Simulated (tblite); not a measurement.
# Si2H5O3F (SMILES O[SiH](O)O[SiH2]F): GFN1-xTB

What is the electronic atomisation energy of Si2H5O3F at GFN1-xTB? 

Program for the calculation: tblite 0.8.0.

13 further runs of the same task are left out: 13 set aside as unsound or not needed.

### 1 The molecule

Si2H5O3F: 11 atoms, total charge 0, spin state singlet. SMILES: `O[SiH](O)O[SiH2]F`. The shape was relaxed beforehand at GFN1-xTB. This is one conformer, not always the lowest.

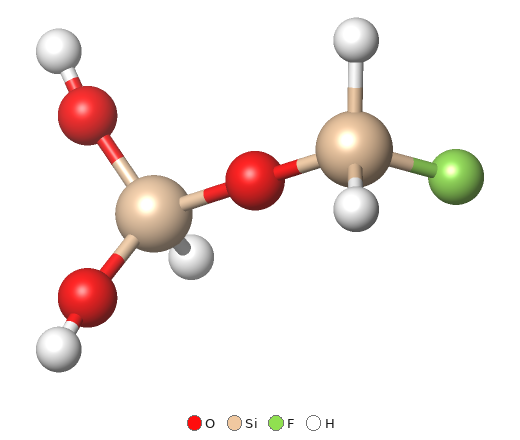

Viewed from a chosen angle; oxygen red, silicon light orange, fluorine green, hydrogen white.

### 2 The harmonic vibrations at GFN1-xTB

molecule.xyz

```xyz
11

O     -1.704327    -0.502101     1.423262
Si    -0.273537    -0.879695     0.815313
O      0.868660    -0.848771     1.935000
O      0.117125     0.153015    -0.449470
Si     0.495970     1.133969    -1.690443
F      0.650901     0.301865    -3.036888
H     -2.574014    -0.204143     1.638580
H     -0.345791    -2.203574     0.281782
H      1.638242    -0.771615     2.476562
H     -0.596632     2.043023    -1.923310
H      1.789003     1.720927    -1.449788
```

xtb_job.py

```python
import json
import numpy as np
from tblite.interface import Calculator
from tblite.interface import symbols_to_numbers
from ase.data import atomic_masses

symbols = list(map(str, np.loadtxt("molecule.xyz", skiprows=2, usecols=0, dtype=str, ndmin=1)))
numbers = np.array(symbols_to_numbers(symbols))
positions = np.loadtxt("molecule.xyz", skiprows=2, usecols=(1, 2, 3), ndmin=2) / 0.529177210903

calc = Calculator("GFN1-xTB", numbers, positions, charge=0, uhf=0)
calc.set("verbosity", 0)
calc.set("accuracy", 0.01)
result = calc.singlepoint()
h = 0.005  # bohr
n = positions.size
H, D = np.zeros((n, n)), np.zeros((n, 3))
for a in range(n):
    g, d = [], []
    for sign in (1, -1):
        x = positions.ravel().copy()
        x[a] += sign * h
        calc.update(x.reshape(-1, 3))
        y = calc.singlepoint()
        g.append(y.get('gradient').ravel())
        d.append(y.get('dipole'))
    H[a], D[a] = (g[0] - g[1]) / (2 * h), (d[0] - d[1]) / (2 * h)
mass = np.repeat(atomic_masses[numbers], 3)
H = (H + H.T) / 2 / np.sqrt(np.outer(mass, mass))
# project out translations and rotations
com = positions - atomic_masses[numbers] @ positions / atomic_masses[numbers].sum()
T = [np.tile(v, len(numbers)) for v in np.eye(3)] + [np.cross(com, v).ravel() for v in np.eye(3)]
U, sv, _ = np.linalg.svd((np.array(T) * np.sqrt(mass)).T)
Q = U[:, (sv > 1e-3 * sv.max()).sum():]
w, V = np.linalg.eigh(Q.T @ H @ Q)
freq = np.sign(w) * np.sqrt(np.abs(w)) * 5140.487
inten = (((Q @ V).T / np.sqrt(mass)) @ D) ** 2
inten = inten.sum(axis=1) * 974.88
print(f"E = {result.get('energy'):.8f} Eh, max gradient {np.abs(result.get('gradient')).max():.2e} Eh/bohr")
print("mode   frequency/cm^-1   IR/(km/mol)")
for i, (v, s) in enumerate(zip(freq, inten), 1):
    print(f"{i:4d} {v:14.2f} {s:14.3f}")
zpe = freq[freq > 0].sum() / 2 / 219474.63
print(f"imaginary modes: {(freq < -10).sum()}, zero-point energy {zpe:.6f} Eh = {zpe * 27.211386:.4f} eV")
out = {k: np.asarray(result.get(k)).tolist() for k in ("energy", "gradient", "charges", "dipole", "orbital-energies", "orbital-occupations")}
out.update(symbols=symbols, positions=(positions * 0.529177210903).tolist(), frequencies=freq.tolist(), intensities=inten.tolist(), zpe=zpe)
json.dump(out, open("results.json", "w"))
```

The run is started by

```sh
$ python xtb_job.py
```

Log:

```text
E = -26.06428012 Eh, max gradient 9.41e-06 Eh/bohr
mode   frequency/cm^-1   IR/(km/mol)
   1          17.59          0.017
   2         100.67          0.298
   3         106.88          0.976
   4         214.04         10.285
   5         229.43         74.043
   6         275.99        132.031
   7         307.87         19.659
   8         346.49        443.545
   9         357.84        287.981
  10         358.02         44.698
  11         411.65         19.221
  12         509.56         52.878
  13         587.39        270.596
  14         668.45          6.309
  15         766.28        266.383
  16         798.69        103.641
  17         800.82         92.838
  18         811.41        391.124
  19         857.79        262.147
  20         902.05        128.156
  21         984.04        288.265
  22        1028.59        567.803
  23        2264.48        309.352
  24        2277.46         69.800
  25        2340.63        104.382
  26        3860.75        149.274
  27        3862.99         41.100
imaginary modes: 0, zero-point energy 0.059341 Eh = 1.6148 eV
```

Wall time 2.4 s (1 thread of Intel Xeon at 2.50GHz (Skylake/Cascade Lake), shared host).

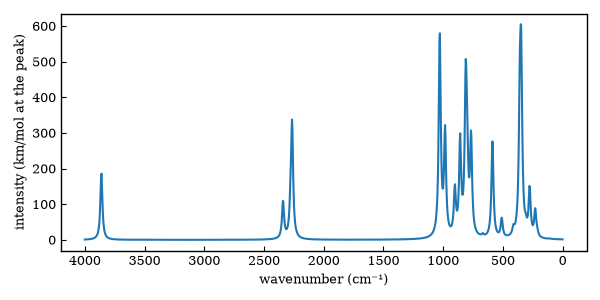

Harmonic infrared spectrum, unscaled, lines broadened by 10 cm⁻¹.

### 3 The F atom: the energy at GFN1-xTB

script.py

```python
"""GFN1-xTB single point"""
import json
import numpy as np
from tblite.interface import Calculator
from tblite.interface import symbols_to_numbers

geometry = """
F      0.000000     0.000000     0.000000
"""
lines = [l.split() for l in geometry.strip().splitlines()]
symbols = [l[0] for l in lines]
numbers = np.array(symbols_to_numbers(symbols))
positions = np.array([l[1:4] for l in lines], float) / 0.5291772

calculator = Calculator("GFN1-xTB", numbers, positions, charge=0, uhf=1)
calculator.set("verbosity", 0)
calculator.set("accuracy", 0.1)
calculator.add("spin-polarization", 1.0)
result = calculator.singlepoint()

print(f"Energy: {result.get('energy') * 627.5095:.8f} kcal/mol")
eps = np.atleast_2d(result.get("orbital-energies")) * 27.211386
occ = np.atleast_2d(result.get("orbital-occupations"))
filled = occ.sum(axis=0) if eps.shape[0] == 1 else occ[0]
homo = np.nonzero(filled > 0.5)[0].max()
print(f"HOMO {eps[0, homo]:.4f} eV")
if homo + 1 < eps.shape[1]:
    print(f"LUMO {eps[0, homo + 1]:.4f} eV, gap {eps[0, homo + 1] - eps[0, homo]:.4f} eV")
mu = result.get("dipole") * 2.541746
print(f"dipole: {np.linalg.norm(mu):.4f} D, components " + " ".join(f"{c:.4f}" for c in mu))
q = result.get("charges")
print("Charges:", " ".join(f"{s}{i + 1}={c:+.4f}" for i, (s, c) in enumerate(zip(symbols, q))))
out = {k: np.asarray(result.get(k)).tolist() for k in ("energy", "gradient", "charges", "dipole", "orbital-energies", "orbital-occupations")}
out.update(symbols=symbols, positions=(positions * 0.529177210903).tolist())
json.dump(out, open("results.json", "w"))
```

Run the same way, it converges to -5.01191 Eh (log not shown).

### 4 The H atom: the energy at GFN1-xTB

job.py

```python
import json
import numpy as np
from tblite.interface import Calculator

symbols = ["H"]
numbers = np.array([1])
positions = np.array([
    [0.000000, 0.000000, 0.000000],
]) / 0.5291772  # angstrom to bohr

tb = Calculator("GFN1-xTB", numbers, positions, charge=0, uhf=1)
tb.set("accuracy", 0.1)
tb.add("spin-polarization", 1.0)
wfn = tb.singlepoint()

print(f"Total energy: {wfn.get('energy') * 627.5095:.8f} kcal/mol")
eps = np.atleast_2d(wfn.get("orbital-energies")) * 27.211386
occ = np.atleast_2d(wfn.get("orbital-occupations"))
filled = occ.sum(axis=0) if eps.shape[0] == 1 else occ[0]
homo = np.nonzero(filled > 0.5)[0].max()
print(f"HOMO {eps[0, homo]:.4f} eV")
if homo + 1 < eps.shape[1]:
    print(f"LUMO {eps[0, homo + 1]:.4f} eV, gap {eps[0, homo + 1] - eps[0, homo]:.4f} eV")
mu = wfn.get("dipole") * 2.541746
print(f"Dipole moment: {np.linalg.norm(mu):.4f} D, components " + " ".join(f"{c:.4f}" for c in mu))
q = wfn.get("charges")
print("Charges:", " ".join(f"{s}{i + 1}={c:+.4f}" for i, (s, c) in enumerate(zip(symbols, q))))
out = {k: np.asarray(wfn.get(k)).tolist() for k in ("energy", "gradient", "charges", "dipole", "orbital-energies", "orbital-occupations")}
out.update(symbols=symbols, positions=(positions * 0.529177210903).tolist())
json.dump(out, open("results.json", "w"))
```

The run is started by

```sh
$ python job.py
```

Log:

```text
------------------------------------------------------------
  cycle        total energy    energy error   density error
------------------------------------------------------------
      1    -0.4372419744618  -4.3724197E-01   5.0000000E-01
      2    -0.4372419744618   0.0000000E+00   3.0000000E-01
      3    -0.4372419744618   0.0000000E+00   1.7998200E-05
      4    -0.4372419744618   0.0000000E+00   1.4044321E-14
------------------------------------------------------------

 total:                                   0.001 sec
Total energy: -274.37349277 kcal/mol
HOMO -12.8725 eV
LUMO -4.1209 eV, gap 8.7516 eV
Dipole moment: 0.0000 D, components 0.0000 0.0000 0.0000
Charges: H1=+0.0000
```

It took 0.31 s on 1 thread of Intel Xeon at 2.50GHz (Skylake/Cascade Lake), shared host.

### 5 The O atom: the energy at GFN1-xTB

script.py

```python
import json
import numpy as np
from ase import Atoms
from ase.units import Bohr
from tblite.ase import TBLite
from ase.units import Hartree
from ase.units import Debye

system = Atoms(["O"], positions=Bohr * np.array([
    [0.000000, 0.000000, 0.000000],
]))
start = system.get_positions()

system.calc = TBLite(
    method="GFN1-xTB",
    multiplicity=3,
    accuracy=0.1,
    spin_polarization=1.0,
)
print(f"E: {system.get_potential_energy() / Hartree:.6f} Eh")
print(f"Dipole: {np.linalg.norm(system.get_dipole_moment()) / Debye:.4f} D")
for a, q in zip(system, system.get_charges()):
    print(f"{a.symbol}{a.index + 1} {q:+.4f}")
json.dump(dict(energy=system.get_potential_energy(), forces=system.get_forces().tolist(), dipole=system.get_dipole_moment().tolist(), charges=system.get_charges().tolist(),
               symbols=system.get_chemical_symbols(), start=start.tolist(), final=system.positions.tolist()), open("results.json", "w"))
```

The run is started by

```sh
$ python script.py
```

Log:

```text
------------------------------------------------------------
  cycle        total energy    energy error   density error
------------------------------------------------------------
      1     -4.406538197178  -4.4065382E+00   1.0000000E+00
      2     -4.406538197178   0.0000000E+00   6.0000000E-01
      3     -4.406538197178   0.0000000E+00   3.5996400E-05
      4     -4.406538197178   0.0000000E+00   1.1191048E-13
------------------------------------------------------------

 total:                                   0.001 sec
E: -4.406538 Eh
Dipole: 0.0000 D
O1 +0.0000
```

It took 0.44 s on 1 thread of Intel Xeon at 2.50GHz (Skylake/Cascade Lake), shared host.

### 6 The Si atom: a single-point energy at GFN1-xTB

run.py

```python
# GFN1-xTB single point
import json
import numpy as np
from tblite.interface import Calculator

symbols = ["Si"]
numbers = np.array([14])
positions = np.array([  # bohr
    [0.000000, 0.000000, 0.000000],
])

xtb = Calculator("GFN1-xTB", numbers, positions, charge=0, uhf=2)
xtb.set("accuracy", 0.1)
xtb.add("spin-polarization", 1.0)
res = xtb.singlepoint()

print(f"E(total): {res.get('energy'):.8f} Eh")
eps = np.atleast_2d(res.get("orbital-energies")) * 27.211386
occ = np.atleast_2d(res.get("orbital-occupations"))
filled = occ.sum(axis=0) if eps.shape[0] == 1 else occ[0]
homo = np.nonzero(filled > 0.5)[0].max()
print("  MO   occupation   energy/eV")
for i in range(max(0, homo - 4), min(eps.shape[1], homo + 5)):
    print(f"{i + 1:4d} {filled[i]:10.4f} {eps[0, i]:12.4f}")
mu = res.get("dipole") * 2.541746
print(f"|mu|: {np.linalg.norm(mu):.4f} D, components " + " ".join(f"{c:.4f}" for c in mu))
q = res.get("charges")
print("Charges:", " ".join(f"{s}{i + 1}={c:+.4f}" for i, (s, c) in enumerate(zip(symbols, q))))
out = {k: np.asarray(res.get(k)).tolist() for k in ("energy", "gradient", "charges", "dipole", "orbital-energies", "orbital-occupations")}
out.update(symbols=symbols, positions=(positions * 0.529177210903).tolist())
json.dump(out, open("results.json", "w"))
```

Run the same way, it converges to -1.65220 Eh (log not shown).

### 7 Results

At GFN1-xTB:

```
                                      quantity         value
                        molecule: total energy  -26.06428 Eh
                       molecule: dipole moment        3.42 D
                         molecule: HOMO energy     -11.72 eV
                         molecule: LUMO energy      -3.82 eV
                       molecule: HOMO–LUMO gap       7.89 eV
            molecule: largest force on an atom    0.001 eV/Å
          molecule: lowest harmonic wavenumber       18 cm⁻¹
         molecule: highest harmonic wavenumber     3863 cm⁻¹
                   molecule: zero-point energy  155.8 kJ/mol
                          F atom: total energy   -5.01191 Eh
                         F atom: dipole moment        0.00 D
 F atom: HOMO energy (as the program lists it)     -18.09 eV
              F atom: largest force on an atom    0.000 eV/Å
                          H atom: total energy   -0.43724 Eh
                         H atom: dipole moment        0.00 D
 H atom: HOMO energy (as the program lists it)     -12.87 eV
              H atom: largest force on an atom    0.000 eV/Å
                          O atom: total energy   -4.40654 Eh
                         O atom: dipole moment        0.00 D
              O atom: largest force on an atom    0.000 eV/Å
                         Si atom: total energy   -1.65220 Eh
                        Si atom: dipole moment        0.00 D
Si atom: HOMO energy (as the program lists it)      -8.34 eV
Si atom: LUMO energy (as the program lists it)      -3.14 eV
             Si atom: largest force on an atom    0.000 eV/Å
                 electronic atomisation energy     63.733 eV
```

Taking the molecule apart into free atoms costs 63.73 eV (1470 kcal/mol), before zero-point energy and without spin-orbit coupling. Tight-binding and semi-empirical models aren't fitted to free atoms, so this value can be far from the true one. All 27 modes (molecule) are real, though the softest (18 cm⁻¹) is within numerical noise. Mulliken charges (molecule) run from -0.49 on O1 to +0.58 on Si2.
